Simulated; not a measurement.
# Gate voltage at the highest density: 2H-TiCl2 monolayer

A layer charged from one gate needs a voltage that grows with the carrier density; the slope is e over the total capacitance.

How it was computed: unnamed code, plane waves with PAW datasets (the program's set soft_2), r2SCAN-D4; isolated slab, charged sheet 4 Å from the outer atoms behind model barriers, atoms held, Fermi-Dirac smearing of 0.02585 eV. The voltage is that of the gate against the layer's Fermi level, from the uncharged case, which has a gap of 1.05 eV.

| run | added electrons (10¹³ per cm²) | gate voltage (V) |
| --- | --- | --- |
| run 1 | −1.00 | −1.10 |
| run 2 | −2.00 | −1.74 |
| run 3 | −4.00 | −3.00 |
| run 4 | −7.00 | −4.87 |
| run 5 | −11.00 | ? |

**Question.** What value belongs in the row marked “?”, and how far can the other rows tell?

A least-squares line through the 4 rows shown has slope 0.6279 and intercept −0.4799; no row lies more than 0.01 V off it. The capacitance is 1.602/0.6279 = 2.55 µF/cm², against 2.21 µF/cm² for plates 4 Å apart in vacuum; it is the larger, as where the added charge has its centre outside the outer atoms (not examined here). The intercept is mostly the shift of the Fermi level from inside the gap to the band edge. At −11.00 it gives 0.6279 × (−11.00) + (−0.4799) = −7.39 V, beyond the rows fitted. Rounding and scatter of the rows alone allow about ±0.021 V there.

The run itself gives −7.35 V: a miss of +0.04 V, or 0.5 % of the value. The capacitance rises a little towards the highest density.

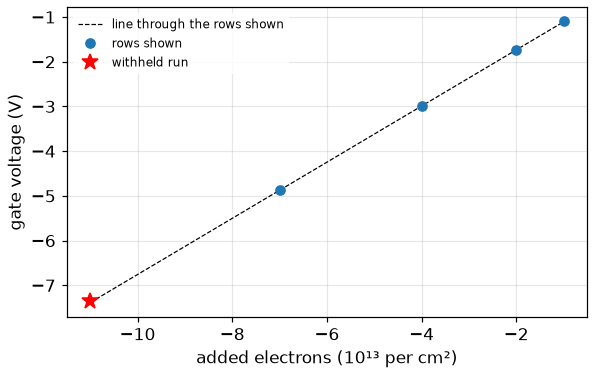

The fit and the withheld run.

**Limits.** The gates are model sheets, not atoms, and low densities sample few k-points.

Measured cost of this study's runs, whether or not they are used above (r2SCAN-D4, TiCl2, 3 atoms, cutoff 500 eV), all on 4 threads of Arm Neoverse V1, shared host:

| run | charge | k-mesh | wall time |
| --- | --- | --- | --- |
| cell relaxation | 0 | 12×12×1 | 48 s |
| SCF, bands and DOS | 0 | 48×48×1 | 1.8 min |
| SCF and bands | +0.009185 | 48×48×1 | 1.7 min |
| SCF and bands | +0.018369 | 48×48×1 | 1.8 min |
| SCF and bands | +0.036739 | 48×48×1 | 1.8 min |
| SCF and bands | +0.064292 | 48×48×1 | 1.8 min |
| SCF and bands | +0.101031 | 48×48×1 | 1.9 min |
| SCF, bands and DOS | -0.018369 | 48×48×1 | 1.7 min |
| SCF, bands and DOS | -0.055108 | 48×48×1 | 1.9 min |
| relaxation of atoms | -0.055108 | 18×18×1 | 50 s |
| relaxation of atoms | -0.018369 | 18×18×1 | 41 s |
